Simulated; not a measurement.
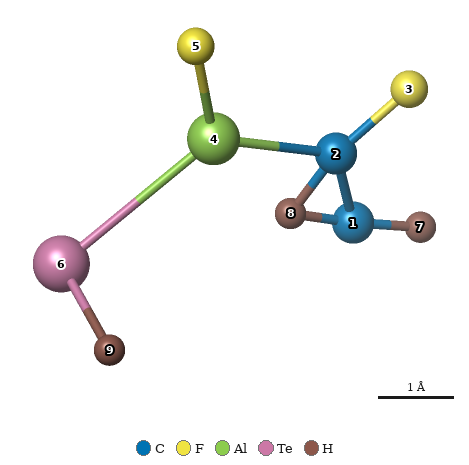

**Figure 1.** The structure as given in the input (ball-and-stick view, seen at a tilt; atoms are numbered from 1 in the order of the input). Sticks mark near contacts.

# Geometry relaxation of C₂H₃AlF₂Te (part 1 of 2)

- system: C₂H₃AlF₂Te
- method: RKS BHLYP/def2-SVP

It belongs to a series of runs on one base structure; here: end point B relaxed. Figures and captions count atoms from 1; the log counts them from 0 in places.

## Output
```
The last accepted step is kept in [file] (removed where the run ends without a failure and the disk answers)
Engine: dft, x86_64-unknown-linux-gnu
Functional definition: BHLYP
  parameter a = 0.5
  exchange = (1 - a)*b88_x + a*exact_x
  correlation = lyp_c
1315 factors; integrals over basis functions are off by at most 3.8e-4 eV
mean field evaluation 1: about -21425.1665 eV, gradient 4.8e1 eV
mean field evaluation 2: about -21424.2620 eV, gradient 5.6e1 eV
mean field evaluation 4: about -21430.0893 eV, gradient 2.0e0 eV
mean field evaluation 8: about -21430.1813 eV, gradient 3.2e-1 eV
mean field evaluation 16: about -21430.1816 eV, gradient 1.7e-4 eV
mean field -21430.18164349 eV, -787.5446494993 hartree, gradient 5.2e-5 eV, S^2 0.000000; 0 other end points of the search recorded, 0 dependent functions left out
the calculation of the forces begins
reference -21430.18182070 eV, -787.5446560117 hartree; 35, 35 occupied and 80, 80 virtual orbitals, 1315 factors
relax step   1: F+E_penalty+E_count = -21430.18164349 eV  Δ(F+E_penalty+E_count) = +0.000e0 eV  max|allowed force component| = 1.114e1 eV/Å  Δτ_max = 0.0000 Å  (30 SCF iters, accepted)
these checks for a lower state are left out or cut short: starts, cluster_reference, orbital_swaps, neighbouring_geometries, increment
1315 factors; integrals over basis functions are off by at most 5.2e-4 eV
mean field -21431.85843647 eV, -787.6062705047 hartree, gradient 2.2e-5 eV, S^2 0.000000; 0 other end points of the search recorded, 0 dependent functions left out
[... from here on the field's lines of each further geometry are left out, up to the last ...]
relax step   2: F+E_penalty+E_count = -21431.85843647 eV  Δ(F+E_penalty+E_count) = -1.677e0 eV  max|allowed force component| = 6.883e0 eV/Å  Δτ_max = 0.1939 Å  (34 SCF iters, accepted)
relax step   3: F+E_penalty+E_count = -21433.53178870 eV  Δ(F+E_penalty+E_count) = -1.673e0 eV  max|allowed force component| = 4.524e0 eV/Å  Δτ_max = 0.1948 Å  (34 SCF iters, accepted)
relax step   4: F+E_penalty+E_count = -21434.84521194 eV  Δ(F+E_penalty+E_count) = -1.313e0 eV  max|allowed force component| = 3.091e0 eV/Å  Δτ_max = 0.1952 Å  (32 SCF iters, accepted)
relax step   5: F+E_penalty+E_count = -21435.55055792 eV  Δ(F+E_penalty+E_count) = -7.053e-1 eV  max|allowed force component| = 1.714e0 eV/Å  Δτ_max = 0.1910 Å  (32 SCF iters, accepted)
relax step   6: F+E_penalty+E_count = -21435.70172369 eV  Δ(F+E_penalty+E_count) = -1.512e-1 eV  max|allowed force component| = 8.382e-1 eV/Å  Δτ_max = 0.2000 Å  (32 SCF iters, accepted)
relax step   7: F+E_penalty+E_count = -21435.77392091 eV  Δ(F+E_penalty+E_count) = -7.220e-2 eV  max|allowed force component| = 1.211e0 eV/Å  Δτ_max = 0.1938 Å  (32 SCF iters, accepted)
relax step   8: F+E_penalty+E_count = -21435.82962009 eV  Δ(F+E_penalty+E_count) = -5.570e-2 eV  max|allowed force component| = 5.207e-1 eV/Å  Δτ_max = 0.2000 Å  (32 SCF iters, accepted)
relax step   9: F+E_penalty+E_count = -21435.87315516 eV  Δ(F+E_penalty+E_count) = -4.354e-2 eV  max|allowed force component| = 1.536e-1 eV/Å  Δτ_max = 0.0936 Å  (33 SCF iters, accepted)
relax step  10: F+E_penalty+E_count = -21435.87834740 eV  Δ(F+E_penalty+E_count) = -5.192e-3 eV  max|allowed force component| = 6.768e-2 eV/Å  Δτ_max = 0.0367 Å  (33 SCF iters, accepted)
relax step  11: F+E_penalty+E_count = -21435.89180560 eV  Δ(F+E_penalty+E_count) = -1.346e-2 eV  max|allowed force component| = 4.322e-1 eV/Å  Δτ_max = 0.1987 Å  (31 SCF iters, accepted)
relax step  12: F+E_penalty+E_count = -21435.90147046 eV  Δ(F+E_penalty+E_count) = -9.665e-3 eV  max|allowed force component| = 8.954e-1 eV/Å  Δτ_max = 0.1972 Å  (32 SCF iters, accepted)
relax step  13: F+E_penalty+E_count = -21435.94305219 eV  Δ(F+E_penalty+E_count) = -4.158e-2 eV  max|allowed force component| = 7.795e-1 eV/Å  Δτ_max = 0.1900 Å  (33 SCF iters, accepted)
relax step  14: F+E_penalty+E_count = -21436.00497861 eV  Δ(F+E_penalty+E_count) = -6.193e-2 eV  max|allowed force component| = 3.198e-1 eV/Å  Δτ_max = 0.1995 Å  (31 SCF iters, accepted)
relax step  15: F+E_penalty+E_count = -21436.00692943 eV  Δ(F+E_penalty+E_count) = -1.951e-3 eV  max|allowed force component| = 4.274e-1 eV/Å  Δτ_max = 0.2000 Å  (31 SCF iters, accepted)
relax step  16: F+E_penalty+E_count = -21436.03692733 eV  Δ(F+E_penalty+E_count) = -3.000e-2 eV  max|allowed force component| = 1.022e-1 eV/Å  Δτ_max = 0.2000 Å  (31 SCF iters, accepted)
relax step  17: F+E_penalty+E_count = -21436.04044043 eV  Δ(F+E_penalty+E_count) = -3.513e-3 eV  max|allowed force component| = 1.888e-1 eV/Å  Δτ_max = 0.0816 Å  (32 SCF iters, accepted)
relax step  18: F+E_penalty+E_count = -21436.04373963 eV  Δ(F+E_penalty+E_count) = -3.299e-3 eV  max|allowed force component| = 3.950e-2 eV/Å  Δτ_max = 0.0517 Å  (33 SCF iters, accepted)
relax step  19: F+E_penalty+E_count = -21436.04519695 eV  Δ(F+E_penalty+E_count) = -1.457e-3 eV  max|allowed force component| = 7.327e-2 eV/Å  Δτ_max = 0.0832 Å  (32 SCF iters, accepted)
relax step  20: F+E_penalty+E_count = -21436.04491864 eV  Δ(F+E_penalty+E_count) = +2.783e-4 eV  max|allowed force component| = 1.122e-1 eV/Å  Δτ_max = 0.0784 Å  (32 SCF iters, rejected (line search))
relax step  21: F+E_penalty+E_count = -21436.04595293 eV  Δ(F+E_penalty+E_count) = -7.560e-4 eV  max|allowed force component| = 3.445e-2 eV/Å  Δτ_max = 0.0382 Å  (33 SCF iters, accepted)
relax step  22: F+E_penalty+E_count = -21436.04651875 eV  Δ(F+E_penalty+E_count) = -5.658e-4 eV  max|allowed force component| = 7.210e-2 eV/Å  Δτ_max = 0.0685 Å  (32 SCF iters, accepted)
relax step  23: F+E_penalty+E_count = -21436.04680372 eV  Δ(F+E_penalty+E_count) = -2.850e-4 eV  max|allowed force component| = 6.516e-2 eV/Å  Δτ_max = 0.0333 Å  (33 SCF iters, accepted)
relax step  24: F+E_penalty+E_count = -21436.04710160 eV  Δ(F+E_penalty+E_count) = -2.979e-4 eV  max|allowed force component| = 8.620e-2 eV/Å  Δτ_max = 0.0569 Å  (33 SCF iters, accepted)
relax step  25: F+E_penalty+E_count = -21436.04727682 eV  Δ(F+E_penalty+E_count) = -1.752e-4 eV  max|allowed force component| = 6.838e-2 eV/Å  Δτ_max = 0.0116 Å  (26 SCF iters, accepted)
relax step  26: F+E_penalty+E_count = -21436.04743263 eV  Δ(F+E_penalty+E_count) = -1.558e-4 eV  max|allowed force component| = 2.854e-2 eV/Å  Δτ_max = 0.0206 Å  (35 SCF iters, accepted)
relax step  27: F+E_penalty+E_count = -21436.04751287 eV  Δ(F+E_penalty+E_count) = -8.024e-5 eV  max|allowed force component| = 1.577e-2 eV/Å  Δτ_max = 0.0168 Å  (34 SCF iters, accepted)
the calculation of the forces begins
reference -21436.04772743 eV, -787.7602241080 hartree; 35, 35 occupied and 80, 80 virtual orbitals, 1315 factors
relax step  28: F+E_penalty+E_count = -21436.04755313 eV  Δ(F+E_penalty+E_count) = -4.025e-5 eV  max|allowed force component| = 8.583e-3 eV/Å  Δτ_max = 0.0220 Å  (34 SCF iters, accepted)
1315 factors; integrals over basis functions are off by at most 1.0e-3 eV
mean field evaluation 224: about -21436.0476 eV, gradient 4.1e-5 eV
```

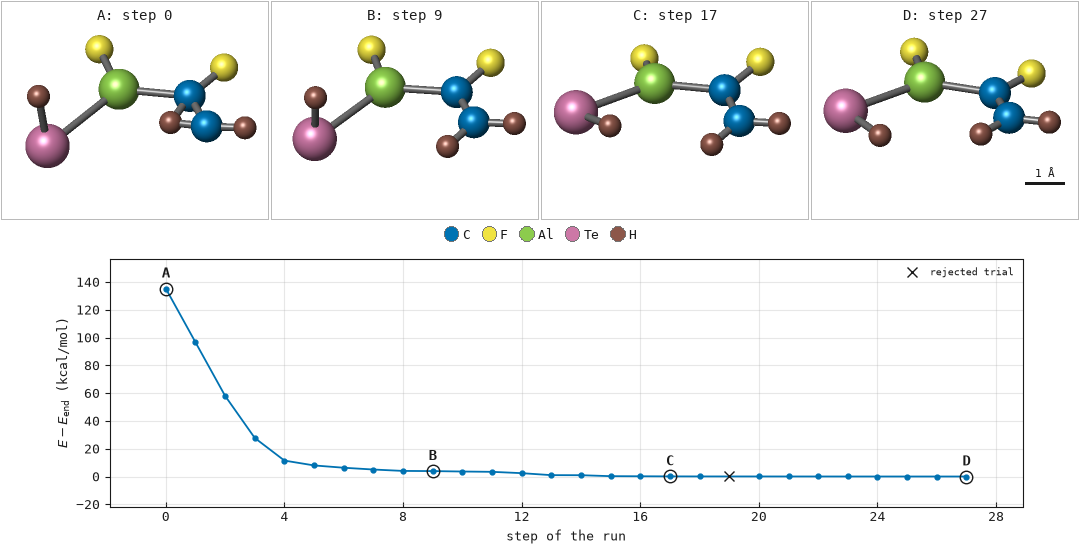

**Figure 2.** Frames of the relaxation (ball-and-stick view, seen at a tilt) above the curves, on which the letters mark them (the first geometry is step 0 here and step 1 in the log).

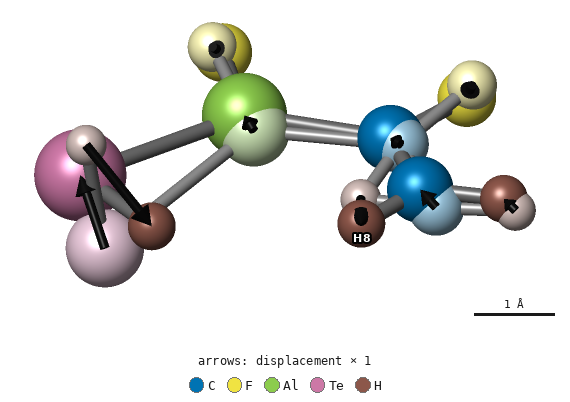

**Figure 3.** Start (faint) and end (solid) with the displacements as black arrows, at true length (ball-and-stick view, seen at a tilt). The two geometries are laid on each other by the best rigid fit. Over 27 geometry steps the energy falls by 135.3 kcal/mol. Largest force component: 11 eV/Å at the start, 0.0086 eV/Å at the end. The line search rejected the trial step at point 19 (counted from 0) and went back. The atom that moves furthest after the best rigid fit is H9 (1.31 Å). Largest moves by element: H 1.31 Å, Te 0.98 Å, F 0.31 Å, C 0.30 Å, Al 0.25 Å. Among the contacts that change: C2–H8 1.090 → 2.097 Å, Al4–Te6 2.683 → 2.513 Å, Te6–H9 1.777 → 1.656 Å, Al4–F5 1.760 → 1.652 Å. Bonds break: C2–H8 (1.09 → 2.10 Å). Among the angles that change: C2–C1–H8 52.6° → 120.6°, H7–C1–H8 175.0° → 118.2°, C2–Al4–Te6 118.1° → 125.3°. (Atoms are counted from 1 in the order of the input.)

```
mean field -21436.04755313 eV, -787.7602177026 hartree, gradient 2.0e-5 eV, S^2 0.000000; 1 other end points of the search recorded, 0 dependent functions left out
the calculation of the forces begins
reference -21436.04772743 eV, -787.7602241080 hartree; 35, 35 occupied and 80, 80 virtual orbitals, 1315 factors
Total energy: -21436.04772743 eV, -787.7602241080 hartree
Atom 0 at     0.515763    -1.327571     0.426703 Å, force     0.004551    -0.006532    -0.001965 eV/Å
Atom 1 at     1.017938    -0.295225    -0.238832 Å, force    -0.005127    -0.006057    -0.000542 eV/Å
Atom 2 at     2.284411    -0.378991    -0.681596 Å, force    -0.005594     0.006066     0.001758 eV/Å
Atom 3 at     0.085010     1.365596    -0.656517 Å, force     0.004933     0.008583    -0.003856 eV/Å
Atom 4 at     0.858607     2.528015    -1.539321 Å, force    -0.003388    -0.007298     0.004716 eV/Å
Atom 5 at    -2.263629     1.927725     0.037712 Å, force    -0.000413    -0.002255     0.001531 eV/Å
Atom 6 at     1.107644    -2.219835     0.611962 Å, force     0.002464    -0.003713     0.002288 eV/Å
Atom 7 at    -0.501464    -1.301412     0.799267 Å, force     0.001651     0.007921    -0.001178 eV/Å
Atom 8 at    -2.436111     0.484518     0.831552 Å, force     0.000924     0.003286    -0.002752 eV/Å
Dipole moment:    -0.342127    -0.317763     0.286587 e Å
```

## Trajectory as extended XYZ (Å, eV, eV/Å), 28 frames, from step=1 to step=28
```
9
Properties=species:S:1:pos:R:3:forces:R:3 step=1 energy=-21430.18164
C     0.5059   -1.6221    0.3055    1.8768   1.6491  -0.8667
C     1.0156   -0.4743   -0.1963    7.0776  -0.7924  -0.8440
F     2.3272   -0.4295   -0.4241    1.8407   1.0332  -0.6544
Al    0.0129    1.1366   -0.6228   -0.3037   3.0220  -1.0572
F     0.7376    2.5961   -1.2888   -0.9996  -2.4956   1.0969
Te   -2.6400    1.1180   -0.2239    1.2630   0.5725   1.3113
H     1.0962   -2.4421    0.5240    0.5432  -1.7935   0.5647
H     0.0061   -0.7836    0.0744  -11.1352  -0.6714   1.9842
H    -2.3933    1.6837    1.4429   -0.1627  -0.5240  -1.5347
9
Properties=species:S:1:pos:R:3:forces:R:3 step=2 energy=-21431.85844
C     0.5096   -1.6245    0.3070    2.1691   3.4776  -1.5947
C     0.9940   -0.4612   -0.1944    4.6192  -0.8600  -0.4853
F     2.3224   -0.3352   -0.4531    0.4356   0.5385  -0.2602
Al   -0.0699    1.1538   -0.6016    2.2104   1.6402  -0.7399
F     0.7281    2.5182   -1.2533   -0.7508  -1.4419   0.6191
Te   -2.4603    1.1667   -0.1695   -1.6292  -0.5009  -1.6819
H     1.1511   -2.4507    0.5150   -0.4812  -0.8538   0.3803
H    -0.1495   -0.8268    0.1199   -6.8832  -2.5495   2.0314
H    -2.3573    1.6425    1.3210    0.3101   0.5497   1.7312
9
Properties=species:S:1:pos:R:3:forces:R:3 step=3 energy=-21433.53179
C     0.5311   -1.5993    0.2951    1.1783   4.5238  -1.8312
C     1.0378   -0.4531   -0.2065    2.7511  -0.1865  -0.3161
F     2.3681   -0.2946   -0.4749   -0.2551  -0.0328   0.0397
Al   -0.0402    1.1724   -0.5891    1.4301   0.3390  -0.3283
F     0.7323    2.4925   -1.2487   -0.2356  -0.4246   0.2103
Te   -2.4770    1.1743   -0.1955   -1.0552  -0.2842  -1.0578
H     1.1706   -2.4498    0.5091   -1.0669  -0.4372   0.3110
H    -0.3188   -0.9042    0.1772   -2.9653  -3.8271   1.8728
H    -2.3357    1.6445    1.3243    0.2185   0.3297   1.0996
9
Properties=species:S:1:pos:R:3:forces:R:3 step=4 energy=-21434.84521
C     0.5493   -1.5324    0.2698    0.4826   2.2646  -0.9007
C     1.0940   -0.4237   -0.2234    1.5444   0.9277  -0.5079
F     2.4159   -0.2741   -0.4903   -0.3654  -0.3508   0.1811
Al   -0.0073    1.1833   -0.5946    0.4815  -0.7307   0.1757
F     0.7321    2.4832   -1.2444    0.2788   0.5515  -0.2487
Te   -2.4911    1.1757   -0.2164   -0.4913  -0.0906  -0.4242
H     1.1431   -2.4395    0.5078   -1.3299   0.3993   0.0449
H    -0.4451   -1.0361    0.2461   -0.7284  -3.0909   1.2480
H    -2.3228    1.6464    1.3365    0.1276   0.1199   0.4319
9
Properties=species:S:1:pos:R:3:forces:R:3 step=5 energy=-21435.55056
C     0.5663   -1.4701    0.2451   -1.0225   0.8844  -0.1518
C     1.1427   -0.3833   -0.2411    0.3769   1.0109  -0.3688
F     2.4555   -0.2721   -0.4966   -0.1368  -0.3712   0.1662
Al    0.0187    1.1889   -0.6000   -0.1113  -0.9373   0.3179
F     0.7349    2.4905   -1.2471    0.4331   0.8949  -0.4040
Te   -2.5017    1.1763   -0.2313   -0.0766   0.0230  -0.0382
H     1.0880   -2.3999    0.4998   -0.5776   0.2135  -0.0094
H    -0.5263   -1.1934    0.3179    1.0576  -1.7143   0.4639
H    -2.3100    1.6459    1.3442    0.0571  -0.0039   0.0242
9
Properties=species:S:1:pos:R:3:forces:R:3 step=6 energy=-21435.70172
C     0.5566   -1.4536    0.2667   -0.1590   0.4751  -0.2333
C     1.1103   -0.3702   -0.2895   -0.2616  -0.2120   0.1853
F     2.4235   -0.2858   -0.5154    0.0696  -0.2998  -0.1470
Al   -0.0078    1.1486   -0.7559    0.3042   0.8382   0.5550
F     0.7509    2.5928   -1.1086   -0.2373  -0.5195  -0.1221
Te   -2.5150    1.2078   -0.2768   -0.1278  -0.0722  -0.1417
H     1.1118   -2.3819    0.4913   -0.4272   0.5922   0.1076
H    -0.5225   -1.3145    0.4770    0.7162  -0.8016  -0.1155
H    -2.2396    1.6396    1.3021    0.1230  -0.0004  -0.0883
9
Properties=species:S:1:pos:R:3:forces:R:3 step=7 energy=-21435.77392
C     0.5548   -1.4463    0.2729   -0.8926   0.2890  -0.0504
C     1.0911   -0.3234   -0.2153   -0.3153  -0.4547  -0.0280
F     2.3912   -0.2877   -0.5386   -0.0383   0.0047   0.2578
Al   -0.0131    1.2356   -0.5828    0.5946   0.9012  -0.7667
F     0.7869    2.5811   -1.2297   -0.6470  -0.9152   0.5199
Te   -2.5492    1.2166   -0.2958    0.2696   0.0664  -0.0107
H     1.1299   -2.3500    0.4808   -0.0518   0.1478  -0.0997
H    -0.5530   -1.4639    0.4355    1.2108  -0.0562   0.0288
H    -2.1703    1.6208    1.2640   -0.1300   0.0171   0.1490
9
Properties=species:S:1:pos:R:3:forces:R:3 step=8 energy=-21435.82962
C     0.5324   -1.4868    0.2705    0.3763   0.0467  -0.0500
C     1.0051   -0.3488   -0.2291   -0.3422   0.5207  -0.0687
F     2.3168   -0.2160   -0.5014    0.1099  -0.4326   0.0985
Al    0.0245    1.2884   -0.6657   -0.2537  -0.3408   0.2268
F     0.8597    2.5731   -1.2727   -0.0111  -0.0057  -0.0377
Te   -2.5013    1.3375   -0.3097    0.0210   0.1621   0.1174
H     1.2014   -2.3192    0.4500    0.1516  -0.1303   0.0457
H    -0.5092   -1.6361    0.5274   -0.0672   0.2443  -0.1501
H    -2.2612    1.5906    1.3218    0.0154  -0.0643  -0.1820
9
Properties=species:S:1:pos:R:3:forces:R:3 step=9 energy=-21435.87316
C     0.5491   -1.4734    0.2605   -0.0853  -0.0757   0.0146
C     1.0445   -0.3428   -0.2298   -0.0070   0.1536  -0.0125
F     2.3655   -0.2630   -0.4717   -0.0432  -0.0807   0.0423
Al    0.0022    1.2542   -0.6416   -0.0125  -0.0721  -0.0069
F     0.7919    2.5599   -1.2725   -0.0073  -0.0448  -0.0001
Te   -2.5161    1.3361   -0.2967    0.0072   0.0566   0.0217
H     1.1876   -2.3303    0.4643    0.0037   0.0397  -0.0039
H    -0.5160   -1.5691    0.4623    0.1536   0.0613  -0.0486
H    -2.2407    1.6113    1.3161   -0.0093  -0.0379  -0.0065
9
Properties=species:S:1:pos:R:3:forces:R:3 step=10 energy=-21435.87835
C     0.5474   -1.4663    0.2555   -0.0375  -0.0420   0.0174
C     1.0503   -0.3354   -0.2247    0.0677   0.0542  -0.0029
F     2.3745   -0.2677   -0.4507   -0.0541   0.0005   0.0220
Al    0.0020    1.2522   -0.6432   -0.0128  -0.0638   0.0014
F     0.7935    2.5410   -1.3014    0.0059   0.0205  -0.0319
Te   -2.5145    1.3532   -0.2873    0.0118   0.0568   0.0156
H     1.1818   -2.3245    0.4662   -0.0165   0.0295  -0.0085
H    -0.5179   -1.5501    0.4423    0.0323  -0.0079  -0.0034
H    -2.2489    1.5805    1.3343    0.0032  -0.0479  -0.0096
```

The BHLYP/def2-SVP relaxation behind this (9 atoms in its input) took 71 s on 2 threads of Intel Xeon 6975P-C (Granite Rapids), with a peak memory of 0.31 GiB. The command was `dft run input.yaml --threads 2 --pin off --max-ram 3072MiB --backend cpu --events-out ev --progress --plain --runs-dir out`. The host was shared, so the time is rough. The program was a development build.
